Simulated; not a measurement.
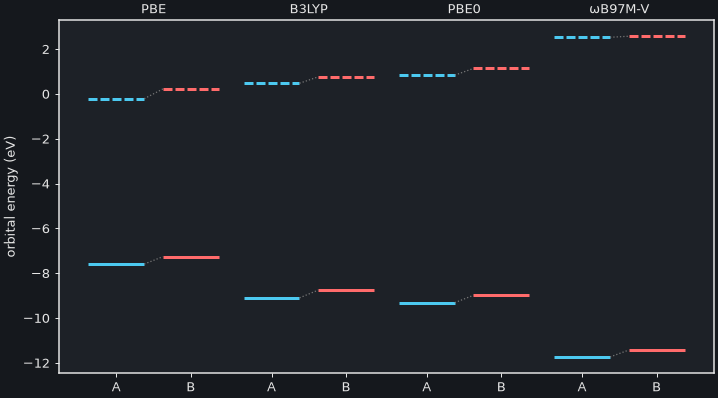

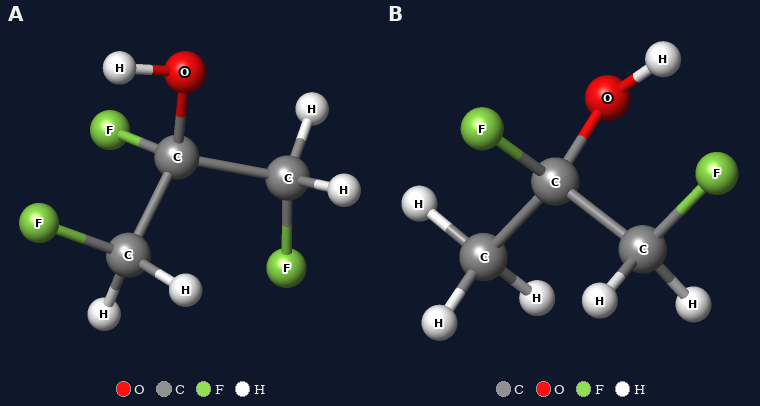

One change: A, C₃H₅F₃O (SMILES OC(F)(CF)CF), becomes B, C₃H₆F₂O (SMILES C[C@@](O)(F)CF). F on C is replaced by H. HOMO (solid) and LUMO (dashed) computed in def2-TZVPP at PBE0-D4/def2-TZVP geometries, both minima by their frequencies, gas phase. Empty levels above zero depend strongly on the basis.

> What does the change do to HOMO and LUMO?

PBE: the HOMO rises by 0.33 eV, the LUMO rises by 0.44 eV, and the separation goes from 7.38 to 7.48 eV. B3LYP: the HOMO rises by 0.34 eV, the LUMO rises by 0.28 eV, and the separation goes from 9.58 to 9.52 eV. PBE0: the HOMO rises by 0.33 eV, the LUMO rises by 0.30 eV, and the separation goes from 10.15 to 10.12 eV. ωB97M-V: the HOMO rises by 0.31 eV, the LUMO rises by 0.05 eV, and the separation goes from 14.26 to 14.00 eV.

> Do the functionals agree on the effect?

They agree on the direction for both levels; the HOMO shift lies between 0.31 and 0.34 eV and the LUMO shift between 0.05 and 0.44 eV, while the separations themselves differ by up to 6.9 eV between functionals.

Note: one conformer of each flexible molecule.
